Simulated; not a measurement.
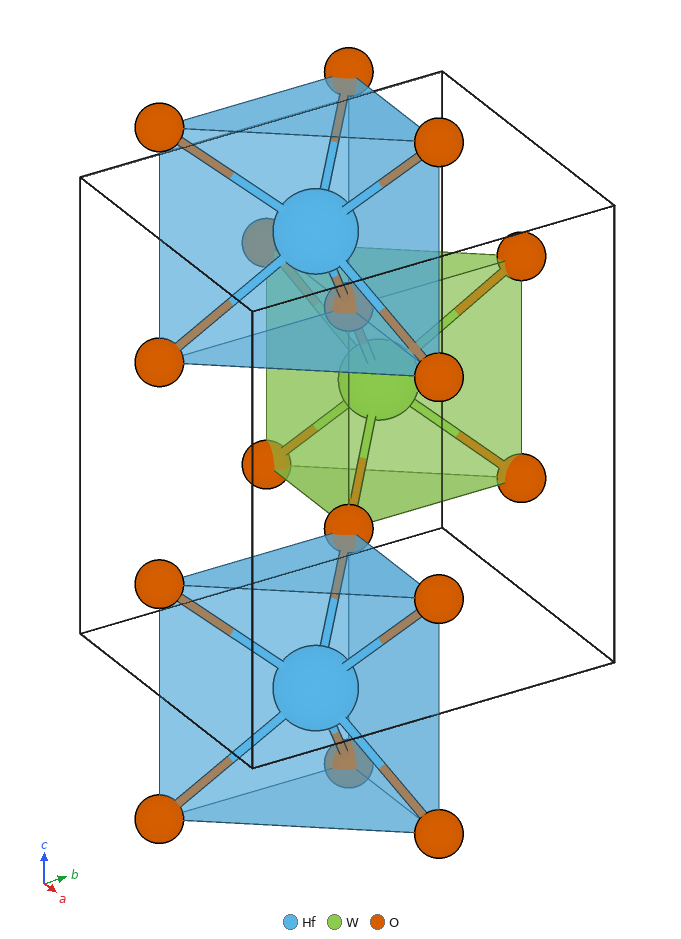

View slightly off an axis, drawn as a polyhedral model. The parallelepiped is the conventional unit cell. Some neighbours outside the box are added.

HfWO6, space group P-6m2 (No. 187), a = 5.497 Å, b = 5.497 Å, c = 4.766 Å, α = 90.00°, β = 90.00°, γ = 120.00°. Origin of the cell: a structure type filled with these elements by a generator (whether the compound takes this form wasn't checked). Earlier steps of the study may have refined or changed the cell and positions. It went into a calculation with the program.

This one geometry was computed with an electronic-structure code (DFT, plane waves, PAW) at three levels of theory: PBE, PBE+U (U_eff = 6.20 eV on W d) and LDA.

Which level gives the highest pressure at this volume, and what does that say about its equilibrium volume?

Highest: PBE (0.0 GPa) and PBE+U (U_eff = 6.20 eV on W d) (0.4 GPa), which points to the largest equilibrium volume. Lowest, with the smallest volume: LDA (-8.4 GPa). Levels within 0.5 GPa of each other can't be told apart.

How does the band gap change with the level of theory?

All levels give a metal.

Collect the results in a table.

| level | cutoff (eV) | k-mesh of the run's cell | gap (eV) | pressure (GPa) |
| --- | --- | --- | --- | --- |
| PBE | 420 | 12×12×8 | metal | 0.0 |
| PBE+U (U_eff = 6.20 eV on W d) | 420 | 12×12×8 | metal | 0.4 |
| LDA | 420 | 12×12×8 | metal | -8.4 |

Gaps are taken on the k-mesh, the band path or extra points of each run.

Run times: 3 timed runs behind this (inputs of 8 atoms) took 5 to 9.2 min of wall time each, on one thread of Intel Xeon at 2.7 GHz. Of these: PBE+U single point, 5 min; LDA single point, 9.2 min. Launch command: `dft run input.yaml --threads 1 --pin off --max-ram 2560MiB --backend cpu --events-out ev --progress --plain --runs-dir out`. The times give a sense of scale, and aren't a controlled comparison. The hosts were shared, and the program was a development build.
